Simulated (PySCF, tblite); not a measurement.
# C5H14P+: a rotation path, then NMR shifts on frames

Aim: move C5H14P+ (`CCC[PH2+]CC`) away from its starting geometry and see how NMR shifts follow the geometry.

Programs: tblite 0.8.0 and PySCF 2.14.0, with density-fitted response routines of our own. Each step states its level of theory. These are calculated values for one molecule in the gas phase, unless marked as measured. Atoms count from 0, in the outputs and in this text.

## (1) Starting geometry

20 atoms, charge 1, multiplicity 1; geometry from: GFN2-xTB.

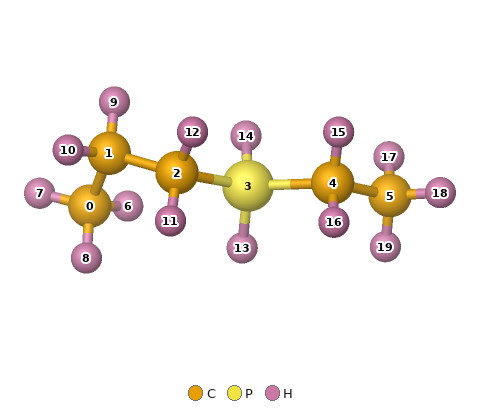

As it starts; carbon amber, phosphorus yellow, hydrogen pink, atoms numbered.

## (2) The rotation path with GFN2-xTB

What the job is given:

```
{"job": {"kind": "neb", "xc": "GFN2-xTB", "basis": "xTB", "atoms": [0, 1, 2, 3], "turn": 120}, "charge": 1, "multiplicity": 1}
C      2.556686    -0.313175    -0.922846
C      2.251056    -0.490863     0.557012
C      1.024987     0.322319     0.989613
P     -0.436663    -0.050033    -0.017200
C     -1.991673     0.483640     0.747805
C     -3.178421     0.163479    -0.161053
H      1.756167    -0.732321    -1.537361
H      3.475910    -0.831438    -1.179461
H      2.682342     0.738057    -1.172750
H      2.086839    -1.548464     0.773148
H      3.104019    -0.162963     1.152038
H      1.221571     1.396487     0.897348
H      0.767878     0.117879     2.035150
H     -0.352454     0.528552    -1.260504
H     -0.507189    -1.403729    -0.254537
H     -2.089295    -0.024869     1.712974
H     -1.927766     1.559502     0.944494
H     -3.243541    -0.904010    -0.363799
H     -4.102499     0.470425     0.322035
H     -3.103099     0.692205    -1.109378
```

Method: GFN2-xTB climbing-image nudged elastic band, gas phase.

On the command line:

```bash
$ OMP_NUM_THREADS=1 python probes_run.py task.json out
```

The driver reads the jobs from task.json and runs them one after another.

Output:

```text
image   E - E0 / eV
  0       0.0000
  1       0.0263
  2       0.0746
  3       0.1235
  4       0.1472
  5       0.1331
  6       0.0964
  7       0.0625
  8       0.0417
```

Hardware: 1 thread of Intel Xeon Platinum 8259CL at 2.50GHz, shared host.

The final band, with the dihedral C0–C1–C2–P3:

| image | dihedral (°) | energy (eV) | energy (kcal/mol) |
| --- | --- | --- | --- |
| 0 | 55 | 0.000 | 0.0 |
| 1 | 71 | 0.026 | 0.6 |
| 2 | 86 | 0.075 | 1.7 |
| 3 | 102 | 0.123 | 2.8 |
| 4 | 118 | 0.147 | 3.4 |
| 5 | 134 | 0.133 | 3.1 |
| 6 | 149 | 0.096 | 2.2 |
| 7 | 166 | 0.063 | 1.4 |
| 8 | 179 | 0.042 | 1.0 |

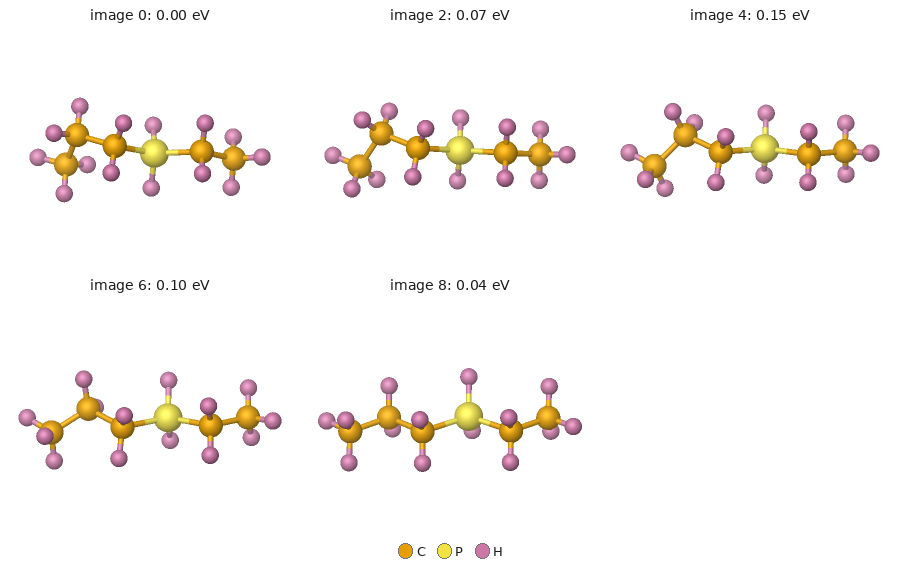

Images along the band.

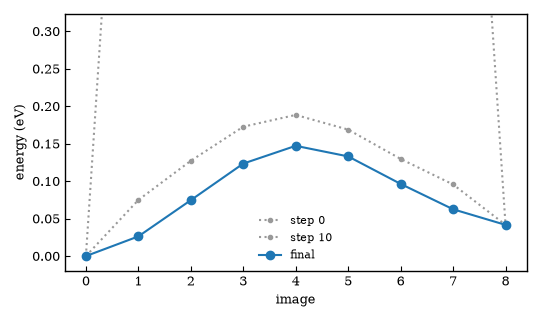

Energy along the band, early and final.

## (3) Shielding tensors: image 0, PBE0/pcSseg-1

What the job is given:

```
{"job": {"kind": "nmr", "xc": "PBE0", "basis": "pcSseg-1", "pop": false}, "charge": 1, "multiplicity": 1}
C      2.556700    -0.313200    -0.922800
C      2.251100    -0.490900     0.557000
C      1.025000     0.322300     0.989600
P     -0.436700    -0.050000    -0.017200
C     -1.991700     0.483600     0.747800
C     -3.178400     0.163500    -0.161100
H      1.756200    -0.732300    -1.537400
H      3.475900    -0.831400    -1.179500
H      2.682300     0.738100    -1.172800
H      2.086800    -1.548500     0.773100
H      3.104000    -0.163000     1.152000
H      1.221600     1.396500     0.897300
H      0.767900     0.117900     2.035100
H     -0.352500     0.528600    -1.260500
H     -0.507200    -1.403700    -0.254500
H     -2.089300    -0.024900     1.713000
H     -1.927800     1.559500     0.944500
H     -3.243500    -0.904000    -0.363800
H     -4.102500     0.470400     0.322000
H     -3.103100     0.692200    -1.109400
```

Level: GIAO PBE0/pcSseg-1 NMR shielding, non-relativistic, gas phase.

Output:

```text
coarse grid: 15736 points
cycle   1  E = -539.5617876571  dE =  6.473e-01  |g| = 4.310e-01  |ddm| = 3.671e+00
cycle   2  E = -539.5585230626  dE =  3.265e-03  |g| = 4.551e-01  |ddm| = 9.011e-01
cycle   3  E = -539.6123151286  dE = -5.379e-02  |g| = 2.891e-02  |ddm| = 4.439e-01
cycle   4  E = -539.6124808426  dE = -1.657e-04  |g| = 1.261e-02  |ddm| = 3.432e-02
cycle   5  E = -539.6125182759  dE = -3.743e-05  |g| = 2.838e-03  |ddm| = 1.324e-02
cycle   6  E = -539.6125201363  dE = -1.860e-06  |g| = 5.085e-04  |ddm| = 2.571e-03
final grid: 143176 points
cycle   7  E = -539.6495754054  dE = -3.831e-05  |g| = 8.814e-03  |ddm| = 2.654e-02
cycle   8  E = -539.6495697284  dE =  5.677e-06  |g| = 1.005e-02  |ddm| = 1.407e-02
cycle   9  E = -539.6495952461  dE = -2.552e-05  |g| = 2.469e-04  |ddm| = 7.664e-03
cycle  10  E = -539.6495952577  dE = -1.165e-08  |g| = 1.257e-04  |ddm| = 3.557e-04
cycle  11  E = -539.6495952614  dE = -3.704e-09  |g| = 2.953e-05  |ddm| = 1.203e-04
cycle  12  E = -539.6495952616  dE = -2.055e-10  |g| = 5.015e-06  |ddm| = 2.532e-05
converged SCF energy = -539.6495952616

GIAO shielding tensors (ppm)
atom      isotropic    diamagn.    paramagn.     s11        s22        s33       span
  0 C      170.147     251.179     -81.033    161.949    165.714    182.777     20.828
  1 C      164.503     249.020     -84.516    158.536    162.483    172.491     13.955
  2 C      163.075     258.850     -95.775    140.983    162.230    186.012     45.029
  3 P      356.018     972.241    -616.223    291.377    338.267    438.412    147.035
  4 C      171.487     257.241     -85.755    158.469    170.423    185.568     27.098
  5 C      175.929     246.175     -70.246    167.749    169.672    190.365     22.616
  6 H       31.061      31.973      -0.912     26.090     31.545     35.549      9.460
  7 H       29.646      27.142       2.504     24.904     26.299     37.736     12.831
  8 H       30.556      30.381       0.174     26.690     28.345     36.631      9.941
  9 H       29.898      30.953      -1.055     25.245     28.446     36.002     10.757
 10 H       29.226      28.484       0.743     23.669     27.166     36.844     13.175
 11 H       29.130      32.851      -3.721     24.460     27.994     34.937     10.477
 12 H       29.071      32.691      -3.620     23.093     28.423     35.697     12.604
 13 H       26.189      32.520      -6.331     21.093     26.427     31.048      9.955
 14 H       26.659      32.330      -5.671     21.991     26.190     31.796      9.804
 15 H       29.277      31.449      -2.172     23.724     28.388     35.719     11.995
 16 H       29.257      31.564      -2.307     23.688     28.387     35.696     12.008
 17 H       30.316      28.205       2.112     25.438     28.595     36.916     11.478
 18 H       29.339      25.086       4.254     24.052     26.102     37.864     13.812
 19 H       30.300      28.277       2.023     25.425     28.488     36.985     11.560
```

Run time: 31 s. Hardware: 1 thread of Intel Xeon Platinum 8259CL at 2.50GHz, shared host; peak memory 0.83 GiB.

The references, computed at this level on geometries of the same kind, shield at (ppm): ¹H TMS 31.72, ¹³C TMS 186.9, ³¹P H3PO4 318.4. Their shielding less the atom's gives the shift. The references are single molecules in the gas phase, so shifts against H2O, NH3, PH3, H3PO4 or CFCl3 are not on the usual liquid scales and can be off by tens of ppm. Each atom is listed at this fixed geometry, with no averaging over motion; a spectrum would average atoms that exchange fast.

| atoms | environment | σ (ppm) | δ (ppm) |
| --- | --- | --- | --- |
| C2 | sp3 CH2 bonded to P | 163.1 | 23.9 |
| C1 | sp3 CH2 | 164.5 | 22.4 |
| C0 | methyl carbon | 170.1 | 16.8 |
| C4 | sp3 CH2 bonded to P | 171.5 | 15.4 |
| C5 | methyl carbon | 175.9 | 11.0 |
| H13 | hydrogen on a phosphorus bonded to 2 C | 26.19 | 5.53 |
| H14 | hydrogen on a phosphorus bonded to 2 C | 26.66 | 5.06 |
| H12 | hydrogen on an sp3 CH2 bonded to P | 29.07 | 2.65 |
| H11 | hydrogen on an sp3 CH2 bonded to P | 29.13 | 2.59 |
| H10 | hydrogen on an sp3 CH2 | 29.23 | 2.49 |
| H16 | hydrogen on an sp3 CH2 bonded to P | 29.26 | 2.46 |
| H15 | hydrogen on an sp3 CH2 bonded to P | 29.28 | 2.44 |
| H18 | hydrogen on a methyl carbon | 29.34 | 2.38 |
| H7 | hydrogen on a methyl carbon | 29.65 | 2.07 |
| H9 | hydrogen on an sp3 CH2 | 29.90 | 1.82 |
| H19 | hydrogen on a methyl carbon | 30.30 | 1.42 |
| H17 | hydrogen on a methyl carbon | 30.32 | 1.40 |
| H8 | hydrogen on a methyl carbon | 30.56 | 1.16 |
| H6 | hydrogen on a methyl carbon | 31.06 | 0.66 |
| P3 | phosphorus bonded to 2 C, 2 H | 356.0 | -37.6 |

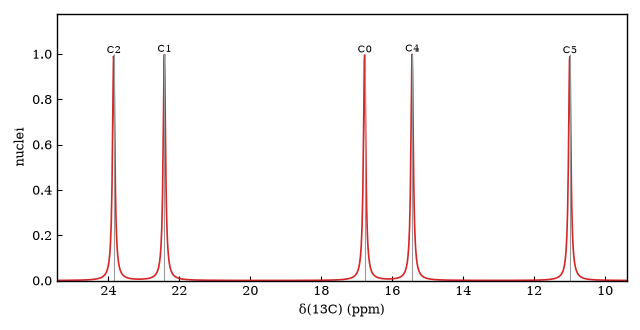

¹³C lines at the computed shifts, without couplings. Lines are broadened to a width of 0.08 ppm (Lorentzian).

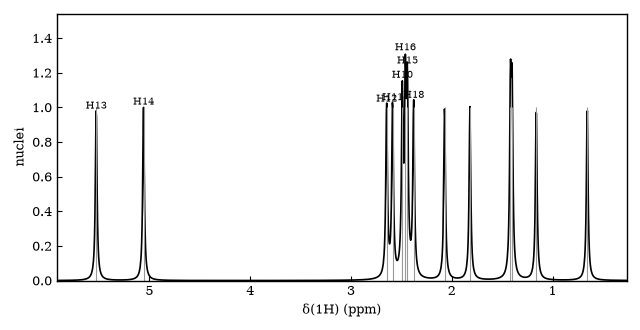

¹H lines at the computed shifts, without couplings. Lines are broadened to a width of 0.02 ppm (Lorentzian).

## (4) Nuclear shieldings: image 2, PBE0/pcSseg-1

What the job is given:

```
{"job": {"kind": "nmr", "xc": "PBE0", "basis": "pcSseg-1", "pop": false}, "charge": 1, "multiplicity": 1}
C      2.879800    -0.142500    -0.830400
C      2.166400    -0.604900     0.433200
C      0.989800     0.314500     0.804300
P     -0.549400    -0.145200    -0.036400
C     -2.037300     0.558400     0.726600
C     -3.301500     0.125300    -0.017300
H      2.231600    -0.195800    -1.703100
H      3.748300    -0.768700    -1.015900
H      3.229000     0.880900    -0.717600
H      1.813800    -1.632800     0.307300
H      2.875700    -0.605200     1.261000
H      1.227500     1.354600     0.554800
H      0.781600     0.274100     1.879600
H     -0.517200     0.184600    -1.371500
H     -0.667300    -1.516800    -0.032500
H     -2.059600     0.217900     1.768400
H     -1.937400     1.649000     0.736300
H     -3.397100    -0.959200    -0.039500
H     -4.177700     0.527300     0.485500
H     -3.304200     0.495100    -1.040200
```

With the program's defaults for keys left out, this is: GIAO PBE0/pcSseg-1 NMR shielding, non-relativistic, gas phase.

Output:

```text
coarse grid: 15736 points
cycle   1  E = -539.5600232696  dE =  6.282e-01  |g| = 4.327e-01  |ddm| = 3.666e+00
cycle   2  E = -539.5561513901  dE =  3.872e-03  |g| = 4.602e-01  |ddm| = 9.015e-01
cycle   3  E = -539.6110032589  dE = -5.485e-02  |g| = 2.972e-02  |ddm| = 4.440e-01
cycle   4  E = -539.6111816444  dE = -1.784e-04  |g| = 1.246e-02  |ddm| = 3.452e-02
cycle   5  E = -539.6112175188  dE = -3.587e-05  |g| = 3.084e-03  |ddm| = 1.301e-02
cycle   6  E = -539.6112197181  dE = -2.199e-06  |g| = 5.501e-04  |ddm| = 2.689e-03
final grid: 143176 points
cycle   7  E = -539.6486452446  dE = -3.563e-05  |g| = 9.349e-03  |ddm| = 2.524e-02
cycle   8  E = -539.6486386001  dE =  6.644e-06  |g| = 1.073e-02  |ddm| = 1.509e-02
cycle   9  E = -539.6486676846  dE = -2.908e-05  |g| = 2.639e-04  |ddm| = 8.183e-03
cycle  10  E = -539.6486676982  dE = -1.366e-08  |g| = 1.317e-04  |ddm| = 3.753e-04
cycle  11  E = -539.6486677023  dE = -4.086e-09  |g| = 3.020e-05  |ddm| = 1.239e-04
cycle  12  E = -539.6486677025  dE = -2.125e-10  |g| = 6.280e-06  |ddm| = 2.837e-05
converged SCF energy = -539.6486677025

GIAO shielding tensors (ppm)
atom      isotropic    diamagn.    paramagn.     s11        s22        s33       span
  0 C      169.564     247.833     -78.270    152.971    169.940    185.780     32.809
  1 C      163.099     249.804     -86.706    151.768    162.970    174.558     22.789
  2 C      164.003     259.177     -95.174    148.732    155.128    188.148     39.415
  3 P      351.268     972.343    -621.075    266.182    339.851    447.769    181.588
  4 C      170.632     257.813     -87.182    155.014    170.474    186.407     31.393
  5 C      176.293     245.488     -69.195    168.399    170.000    190.480     22.080
  6 H       30.725      30.766      -0.041     25.929     30.362     35.884      9.954
  7 H       29.790      26.546       3.244     25.019     26.462     37.891     12.872
  8 H       30.456      28.831       1.625     26.321     28.228     36.821     10.500
  9 H       30.207      31.989      -1.782     25.354     29.943     35.324      9.970
 10 H       29.078      29.300      -0.222     23.212     27.747     36.275     13.064
 11 H       29.424      33.614      -4.190     24.973     28.668     34.632      9.659
 12 H       29.049      33.434      -4.385     22.883     28.885     35.379     12.496
 13 H       26.170      32.155      -5.985     21.387     25.881     31.242      9.855
 14 H       26.706      32.344      -5.639     22.114     26.042     31.961      9.848
 15 H       29.193      31.714      -2.521     23.674     28.483     35.423     11.748
 16 H       29.211      31.860      -2.649     23.664     28.408     35.561     11.897
 17 H       30.309      27.839       2.470     25.400     28.593     36.935     11.535
 18 H       29.354      24.821       4.532     24.105     26.122     37.834     13.729
 19 H       30.287      27.930       2.357     25.376     28.410     37.076     11.700
```

Run time: 30 s. Hardware: 1 thread of Intel Xeon Platinum 8259CL at 2.50GHz, shared host; peak memory 0.85 GiB.

Key values: δ C1 23.8, C2 22.9, C0 17.4, C4 16.3, H13 5.55, H14 5.01 ppm.

(Continued in part 2 of 2.)
